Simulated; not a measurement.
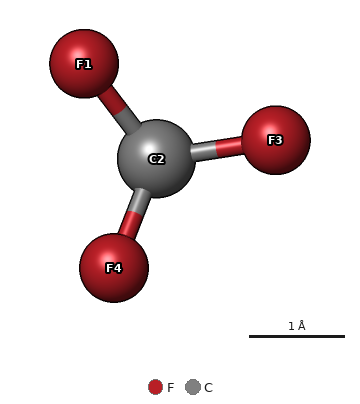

The structure (ball-and-stick view, seen on its broad side; atoms are numbered from 1 in the order of the input).

# Run report: CF3, single-point calculation

System: CF3, multiplicity 2.
Method: SVWN5/def2-SVP, UKS.

The geometry was optimised with wB97X-V/def2-SVP.

### Input file
```yaml
crystal:
  periodic: [false, false, false]
  atoms:
    - symbol: F
      position_ang: [2.086830, -0.374899, -0.986359]
    - symbol: C
      position_ang: [0.781913, -0.446404, -0.831006]
    - symbol: F
      position_ang: [0.153683, 0.319344, -1.697658]
    - symbol: F
      position_ang: [0.359274, -1.691071, -0.897117]
basis:
  gaussian: {orbitals: def2-SVP}
magnetization: {spin_polarized: true, initial_magnetization: 1}
hamiltonian: {xc: {name: SVWN5}}
```

Machine: 8 threads of Arm Neoverse V2, 24 GiB of memory available, shared host.

Command:
```bash
dft run molecule.yaml --threads 8 --pin off --max-ram 17400MiB --events-out events.jsonl --progress --plain --runs-dir runs
```

### The program's output
```
Functional definition: SVWN5
  name "SVWN5"
  exchange = slater_x
  correlation = vwn5_c
602 factors; their error is unknown
mean field evaluation 1: about -9116.9766 eV, gradient 1.9e1 eV
mean field evaluation 2: about -9115.3106 eV, gradient 3.1e1 eV
mean field evaluation 4: about -9117.9886 eV, gradient 4.8e-1 eV
mean field evaluation 8: about -9117.9459 eV, gradient 9.4e-3 eV
mean field -9117.94591802 eV, -335.0783321216 hartree, gradient 5.0e-5 eV, S^2 0.750864; 0 other end points of the search recorded, 0 dependent functions left out
reference -9117.94592878 eV, -335.0783325171 hartree; 17, 16 occupied and 39, 40 virtual orbitals, 602 factors
Total energy: -9117.94592878 eV, -335.0783325171 hartree
```

### Summary

| quantity | value |
| --- | --- |
| outcome | converged |
| total energy | −335.078333 hartree |
| basis functions | 56 |
| ⟨S²⟩ | 0.751 |
| SCF solution under orbital rotations | stable |
| peak memory | 0.091 GiB |

The run behind this (4 atoms in its input) took 0.16 s (wall time) on 8 threads of Arm Neoverse V2. The machine was shared with other jobs. The program was a development build.
